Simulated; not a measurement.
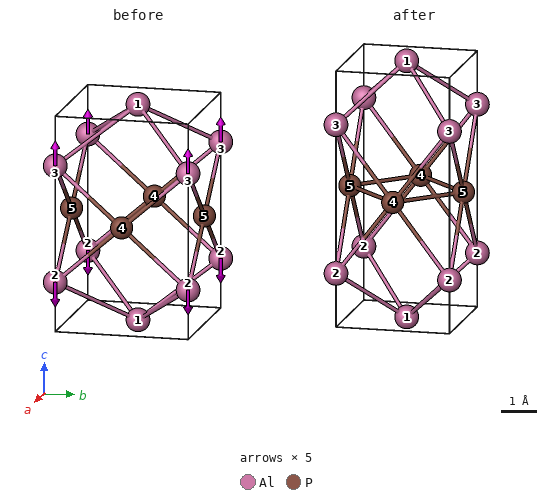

The structure of a crystal of Al$_{3}$P$_{2}$ (a generated structure, set up in P4/mmm) (coarse preliminary run) before (left) and after (right) a relaxation, at one scale. The purple arrows give the displacements (the part carried along by the change of the cell is left out), 5 times their true length.

A ball-and-stick model of the cell of the calculation, seen slightly off an axis.

All numbers below come from DFT PBE, scalar-relativistic, plane waves, PAW. (plane-wave cutoff 420 eV; k-point mesh 4 × 4 × 4; occupations gaussian; smearing width 0.1 eV; no spin polarisation; cell and atoms relaxed; force threshold 0.04 eV/Å; at most 70 steps)

Summarise the run.

The largest moves relative to the cell, 0.15 Å, are those of Al2 and Al3. Al2 goes along −c. P stays in place. Cell: a = b 3.913 → 3.343 Å (−14.6 %), c 6.346 → 7.542 Å (+18.8 %). Volume −13.3 %. Some distances before and after: P4–P5 2.767 → 2.364 Å, Al1–Al2 3.127 → 2.844 Å, Al2–Al3 2.916 → 3.163 Å, Al2–P4 2.602 → 2.755 Å. Bond angles that change, for instance: Al2–P4–Al2 97.5° → 74.7°, P4–Al3–P4 97.5° → 74.7°, Al2–P4–Al3 82.5° → 105.3°. The space group stays P4/mmm (No. 123). After 9 accepted moves (13 points after the start) the energy has fallen by 207 meV per atom. The largest force component goes from 0.55 to 0.034 eV/Å. The pressure goes from −4.34 to 0.12 GPa. The line search rejected the trial steps at points 6, 8 of the run, counted from 0. The SCF was repeated twice at an unchanged geometry on a basis and grid sized afresh for the cell, which shifted the energy by 2.1 meV per atom at most.

Limits of the set-up: the k-point mesh may be coarse for a cell with partly filled bands.

Run time: the PBE cell relaxation behind this (5 atoms in its input) took 26 s of wall time on one thread of Intel Xeon Platinum 8488C (Sapphire Rapids), with a peak memory of 0.41 GiB. The command was `dft run input.yaml --threads 1 --pin off --max-ram 2560MiB --backend cpu --events-out ev --progress --plain --runs-dir out`. The host was shared, so the time is rough. The program was a development build.
